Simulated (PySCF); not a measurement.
**Two runs on C2H5ClSi2**

System: C2H5ClSi2, SMILES [SiH3]C#C[SiH2]Cl.
Method of run 1: GIAO PBE0/STO-3G NMR shielding, non-relativistic, gas phase (PySCF 2.14.0).

The geometry comes from this level: PBE0-D3(BJ)/def2-SVP. Text and figures count atoms from 1; the logs count them from 0 in places.

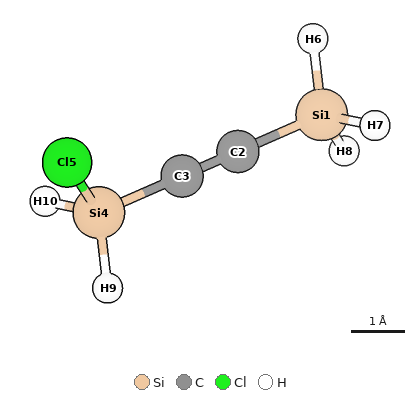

Fig. 1: The structure as given in the input (ball-and-stick view, seen at a tilt; atoms are numbered from 1 in the order of the input).

Input file, run 1:
```
{"job": {"kind": "nmr", "xc": "PBE0", "basis": "STO-3G", "pop": true}, "charge": 0, "multiplicity": 1}
Si     0.497035     0.637891     1.436096
C     -1.328845     0.462913     1.304345
C     -2.544445     0.346840     1.215888
Si    -4.359482     0.171728     1.089704
Cl    -5.224198     0.668783     2.898473
H      0.829277     2.048221     1.785872
H      1.000703    -0.280212     2.496823
H      1.112872     0.283098     0.125479
H     -4.702758    -1.239230     0.774012
H     -4.877508     1.095347     0.047129
```

The first line tells a small driver script what to run in PySCF; the rest is the geometry in Å.

Hardware: 1 CPU thread, shared host.

Output (run 1):
```
coarse grid: 10144 points
cycle   1  E = -1105.2745392496  dE = -3.142e-01  |g| = 3.371e-01  |ddm| = 3.860e+00
cycle   2  E = -1105.3076421420  dE = -3.310e-02  |g| = 2.265e-01  |ddm| = 1.177e+00
cycle   3  E = -1105.3289474242  dE = -2.131e-02  |g| = 1.638e-02  |ddm| = 4.410e-01
cycle   4  E = -1105.3288150047  dE =  1.324e-04  |g| = 2.834e-02  |ddm| = 4.358e-02
cycle   5  E = -1105.3290280041  dE = -2.130e-04  |g| = 1.973e-03  |ddm| = 2.755e-02
cycle   6  E = -1105.3290294128  dE = -1.409e-06  |g| = 1.721e-04  |ddm| = 3.413e-03
final grid: 84880 points
cycle   7  E = -1105.2787624736  dE = -3.110e-06  |g| = 1.325e-03  |ddm| = 8.013e-03
cycle   8  E = -1105.2787629339  dE = -4.604e-07  |g| = 8.719e-04  |ddm| = 4.064e-03
cycle   9  E = -1105.2787632151  dE = -2.811e-07  |g| = 2.726e-04  |ddm| = 1.588e-03
cycle  10  E = -1105.2787632347  dE = -1.966e-08  |g| = 2.835e-05  |ddm| = 2.814e-04
cycle  11  E = -1105.2787632349  dE = -2.276e-10  |g| = 3.639e-06  |ddm| = 3.870e-05
converged SCF energy = -1105.2787632349

GIAO shielding tensors (ppm)
atom      isotropic    diamagn.    paramagn.     s11        s22        s33       span
  0 Si     601.711     869.147    -267.436    589.355    590.039    625.737     36.382
  1 C      143.094     266.954    -123.860     80.377     82.976    265.928    185.551
  2 C      152.448     268.281    -115.834     89.753     92.260    275.329    185.577
  3 Si     563.586     867.204    -303.618    525.132    547.709    617.915     92.783
  4 Cl    1200.933    1126.303      74.630   1084.141   1243.422   1275.235    191.094
  5 H       30.467      29.965       0.502     26.627     28.363     36.411      9.784
  6 H       30.468      30.297       0.171     26.627     28.363     36.413      9.786
  7 H       30.516      32.992      -2.475     26.703     28.251     36.595      9.892
  8 H       29.605      30.269      -0.664     25.227     27.294     36.294     11.067
  9 H       29.606      29.947      -0.340     25.228     27.293     36.296     11.068
```

The input of run 2 differs as follows (lines with − go, lines with + come):
```diff
-"basis": "STO-3G"
+"basis": "def2-SVP"
```

What does this change do to the results?

The total energy of run 2 is 7677.1 kcal/mol lower, which measures the change of settings and not a stability. The HOMO goes from −5.91 to −8.34 eV. The LUMO goes from 3.21 to −1.13 eV. The dipole moment goes from 2.83 to 1.49 D. Of all shieldings, the largest change is that of Cl5, by −191.7 ppm. The SCF takes 12 iterations against 11. The basis functions go from 42 to 107.

Output (run 2):
```
coarse grid: 10144 points
cycle   1  E = -1117.3456111043  dE =  1.897e-01  |g| = 3.615e-01  |ddm| = 3.311e+00
cycle   2  E = -1117.3421343454  dE =  3.477e-03  |g| = 3.685e-01  |ddm| = 9.202e-01
cycle   3  E = -1117.3822691292  dE = -4.013e-02  |g| = 5.573e-02  |ddm| = 4.956e-01
cycle   4  E = -1117.3824296479  dE = -1.605e-04  |g| = 5.242e-02  |ddm| = 8.084e-02
cycle   5  E = -1117.3831502481  dE = -7.206e-04  |g| = 4.662e-03  |ddm| = 4.099e-02
cycle   6  E = -1117.3831566032  dE = -6.355e-06  |g| = 9.043e-04  |ddm| = 6.307e-03
final grid: 84880 points
cycle   7  E = -1117.5130071838  dE = -6.940e-06  |g| = 3.015e-03  |ddm| = 1.783e-02
cycle   8  E = -1117.5130066857  dE =  4.981e-07  |g| = 3.285e-03  |ddm| = 7.387e-03
cycle   9  E = -1117.5130102893  dE = -3.604e-06  |g| = 1.123e-04  |ddm| = 3.872e-03
cycle  10  E = -1117.5130102923  dE = -3.004e-09  |g| = 4.157e-05  |ddm| = 2.066e-04
cycle  11  E = -1117.5130102923  dE = -6.958e-11  |g| = 3.928e-05  |ddm| = 6.855e-05
cycle  12  E = -1117.5130102927  dE = -4.002e-10  |g| = 7.007e-06  |ddm| = 3.428e-05
converged SCF energy = -1117.5130102927

GIAO shielding tensors (ppm)
atom      isotropic    diamagn.    paramagn.     s11        s22        s33       span
  0 Si     507.566     882.344    -374.778    505.289    506.071    511.339      6.050
  1 C       85.909     267.428    -181.520      0.833      2.715    254.178    253.345
  2 C       86.059     270.143    -184.085     -7.415      0.383    265.208    272.623
  3 Si     456.732     880.209    -423.477    420.156    439.047    510.992     90.836
  4 Cl    1009.209    1143.765    -134.556    954.999   1018.088   1054.539     99.541
  5 H       27.163      28.433      -1.270     23.930     25.681     31.878      7.948
  6 H       27.163      28.666      -1.503     23.930     25.681     31.879      7.948
  7 H       27.201      30.441      -3.240     23.992     25.595     32.015      8.023
  8 H       26.170      28.065      -1.895     22.361     24.763     31.385      9.025
  9 H       26.173      27.758      -1.585     22.364     24.765     31.389      9.025
```

The two runs side by side:

```csv
quantity,run 1,run 2
outcome,converged,converged
total energy (hartree),−1105.278763,−1117.513010
HOMO (eV),−5.91,−8.34
LUMO (eV),3.21,−1.13
dipole moment (D),2.83,1.49
shielding of Si1 (ppm),601.7,507.6
shielding of C2 (ppm),143.1,85.9
shielding of C3 (ppm),152.4,86.1
shielding of Si4 (ppm),563.6,456.7
shielding of Cl5 (ppm),1200.9,1009.2
shielding of H9 (ppm),29.6,26.2
shielding of H10 (ppm),29.6,26.2
SCF iterations,11,12
basis functions,42,107
wall time (shared host),2.5 s,6.9 s
```
